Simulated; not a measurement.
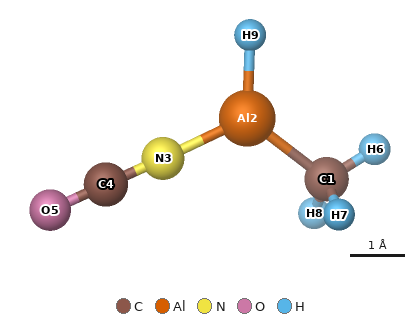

The structure as given in the input (ball-and-stick view, seen at a tilt; atoms are numbered from 1 in the order of the input). Sticks mark near contacts. Bond lengths as drawn: Al–C 1.94 Å, Al–H 1.58 Å, Al–N 1.78 Å, C–H 1.09 to 1.10 Å, C–N 1.19 Å and C–O 1.17 Å.

# Two runs on C₂H₄AlNO

System: C₂H₄AlNO, SMILES [CH3][AlH][N]=C=O.
Method of the first run: RKS PBE0-D4/def2-TZVPP.

The geometry comes from this level: PBE0-D4/def2-TZVP. Text and figures count atoms from 1; the logs count them from 0 in places.

Input file, the first run:
```yaml
crystal:
  periodic: [false, false, false]
  atoms:
    - {symbol: C, position_ang: [-1.479795, -0.787162, 0.045391]}
    - {symbol: Al, position_ang: [0.119957, -0.030748, 0.835226]}
    - {symbol: N, position_ang: [1.322483, 0.697022, -0.251718]}
    - {symbol: C, position_ang: [2.142522, 1.192162, -0.965715]}
    - {symbol: O, position_ang: [2.941840, 1.675124, -1.665548]}
    - {symbol: H, position_ang: [-2.104258, -1.304890, 0.776994]}
    - {symbol: H, position_ang: [-2.087958, -0.002442, -0.416842]}
    - {symbol: H, position_ang: [-1.228129, -1.494406, -0.750743]}
    - {symbol: H, position_ang: [0.461938, 0.009040, 2.375856]}
basis:
  gaussian: {orbitals: def2-TZVPP}
hamiltonian: {xc: pbe0, dispersion: d4}
output: {orbitals: {seedname: orbitals}}
```

Hardware: 2 CPU threads, shared host.

Output (the first run):
```
Functional definition: PBE0
  parameter a = 0.25
  parameter kappa = 0.804
  parameter beta = 0.06672455060314922
  exchange = (1 - a)*pbe_x(kappa = kappa, mu = beta*pi^2/3) + a*exact_x
  correlation = pbe_c(beta = beta)
1202 factors; their error is unknown
mean field evaluation 1: about -12256.6073 eV, gradient 7.5e1 eV
mean field evaluation 2: about -12249.9671 eV, gradient 9.0e1 eV
mean field evaluation 4: about -12267.4475 eV, gradient 7.2e0 eV
mean field evaluation 8: about -12267.5525 eV, gradient 1.3e-1 eV
mean field evaluation 16: about -12267.5771 eV, gradient 4.5e-5 eV
mean field -12267.57712272 eV, -450.8251439977 hartree, gradient 4.5e-5 eV, S^2 0.000000; 0 other end points of the search recorded, 0 dependent functions left out
reference -12267.57715600 eV, -450.8251452207 hartree; 22, 22 occupied and 200, 200 virtual orbitals, 1202 factors
Total energy: -12267.70707182 eV, -450.8299195390 hartree
```

The input of the second run differs as follows (lines with − go, lines with + come):
```diff
-  gaussian: {orbitals: def2-TZVPP}
+  gaussian: {orbitals: def2-SVP}
```

How does the second run compare with the first run?

The total energy of the second run is 203.4 kcal/mol higher, which measures the change of settings and not a stability. The HOMO goes from −8.07 to −7.97 eV. The LUMO goes from −1.28 to −1.20 eV. The basis functions go from 222 to 94.

Output (the second run):
```
Functional definition: PBE0
  parameter a = 0.25
  parameter kappa = 0.804
  parameter beta = 0.06672455060314922
  exchange = (1 - a)*pbe_x(kappa = kappa, mu = beta*pi^2/3) + a*exact_x
  correlation = pbe_c(beta = beta)
1089 factors; their error is unknown
mean field evaluation 1: about -12249.8346 eV, gradient 6.5e1 eV
mean field evaluation 2: about -12244.7933 eV, gradient 7.9e1 eV
mean field evaluation 4: about -12258.6023 eV, gradient 4.6e0 eV
mean field evaluation 8: about -12258.6475 eV, gradient 3.1e-1 eV
mean field evaluation 16: about -12258.7574 eV, gradient 2.6e-5 eV
mean field -12258.75743628 eV, -450.5010264992 hartree, gradient 2.6e-5 eV, S^2 0.000000; 0 other end points of the search recorded, 0 dependent functions left out
reference -12258.75746369 eV, -450.5010275062 hartree; 22, 22 occupied and 72, 72 virtual orbitals, 1089 factors
Total energy: -12258.88737951 eV, -450.5058018245 hartree
```

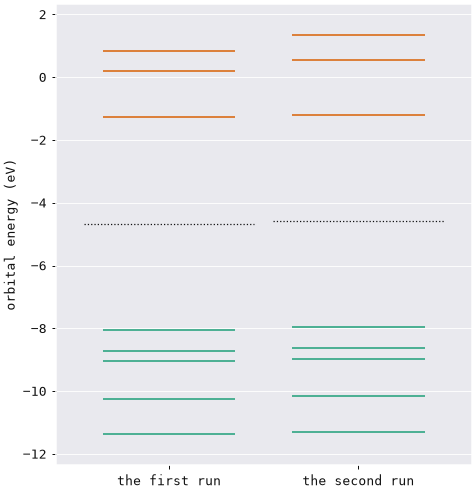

The five highest filled and three lowest empty orbital energies of the two runs; the dotted lines part filled from empty levels. The HOMO–LUMO gap is 6.79 eV in the first run and 6.77 eV in the second run.

The two runs side by side:

| quantity | the first run | the second run |
| --- | --- | --- |
| outcome | converged | converged |
| total energy (hartree) | −450.829920 | −450.505802 |
| HOMO (eV) | −8.07 | −7.97 |
| LUMO (eV) | −1.28 | −1.20 |
| basis functions | 222 | 94 |
| wall time (shared host) | 1.9 s | 0.7 s |
